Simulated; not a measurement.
# Electron bands of WTeSe

Two layers of WTeSe, with a = 3.395 Å in the plane. These bands were calculated with the PBE functional (a plane-wave cutoff of 420 eV and 6 × 6 × 1 k-points). Dots are the computed points. Zero is the top of the valence band.

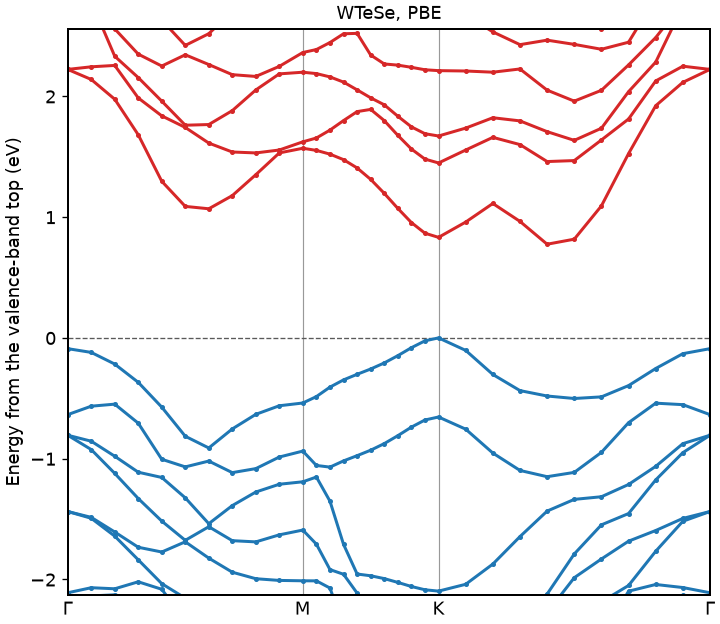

On the lines shown, the highest filled state is at K, the lowest empty one between K and Γ (about 40 % of the way from K). That makes an indirect gap of 0.78 eV. Vertical transitions start at 0.83 eV, at K. Spin–orbit coupling is left out.

```
point  highest filled (eV)  lowest empty (eV)  difference (eV)
    Γ                −0.09               2.22             2.31
    M                −0.54               1.57             2.11
    K                 0.00               0.83             0.83
```

Measured cost: 19 s on 4 threads of Arm Neoverse V1, shared host (SCF and bands, PBE, TeWSe, 6 atoms, k-mesh 6×6×1, cutoff 420 eV).
